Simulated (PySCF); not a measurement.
## Single-point calculation of C$_{2}$H$_{8}$OSi (charge +1)

System: C$_{2}$H$_{8}$OSi, charge +1, multiplicity 2.
Method: RPA (PBE)/cc-pVDZ, UKS (PySCF 2.14.0).

The geometry is that of the parent species in another charge or spin state. The geometry comes from this level: PBE0-D4/def2-TZVP.

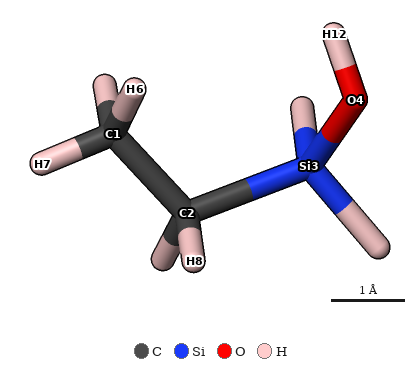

**Figure 1.** The structure (stick view, seen at a tilt; atoms are numbered from 1 in the order of the input).

**Input (input.py)**
```python
from pyscf import gto, dft
from pyscf.gw.urpa import URPA

system = gto.M(
    atom='''
C   -1.462000  -0.315100  -0.130400
C   -0.193100  -0.595200   0.670600
Si   1.348100   0.138200  -0.088600
O    1.258000   1.782700  -0.229600
H   -1.384700  -0.701300  -1.150800
H   -1.659100   0.758300  -0.198700
H   -2.341400  -0.775300   0.326800
H   -0.292100  -0.210900   1.691700
H   -0.031100  -1.675800   0.767200
H    1.555800  -0.473500  -1.435500
H    2.530600  -0.124900   0.769100
H    0.748100   2.137600  -0.957900
''',
    basis='cc-pvdz',
    spin=1,
    verbose=3,
    max_memory=1860,
    charge=1,
)

myscf = dft.UKS(system)
myscf.xc = 'pbe'
myscf.grids.level = 5
myscf.conv_tol = 1e-10
myscf.kernel()
if not myscf.converged:
    myscf = myscf.newton().run(myscf.mo_coeff, myscf.mo_occ)

rpa = URPA(myscf, frozen=8)
rpa.kernel()
e_exx = myscf.to_hf().energy_tot(myscf.make_rdm1())
e_tot = e_exx + rpa.e_corr
print('Final energy', e_tot)
```

Machine: 1 thread of Arm Neoverse V2, 24 GiB of memory available, shared host.

Run as:
```bash
OMP_NUM_THREADS=1 python input.py
```

**The program's output**
```
WARN: HOMO -0.335505723444423 >= LUMO -0.335505723444424

converged SCF energy = -445.068761586474  <S^2> = 0.75211207  2S+1 = 2.002111
E(URPA) = -444.807312456483  E_corr = -0.983215062529635  E_hf = -443.824097393953
Final energy -444.8053594759362
```

**Key numbers**

| quantity | value |
| --- | --- |
| outcome | converged |
| total energy | −444.805359 hartree |
| SCF energy | −445.068762 hartree |
| correlation energy | −0.983215 hartree |
| basis functions | 100 |
| ⟨S²⟩ | 0.752 |
| wall time | 63 s |
| peak memory | 0.54 GiB |

Further notes kept with the run: dipole of an ion depends on the origin.
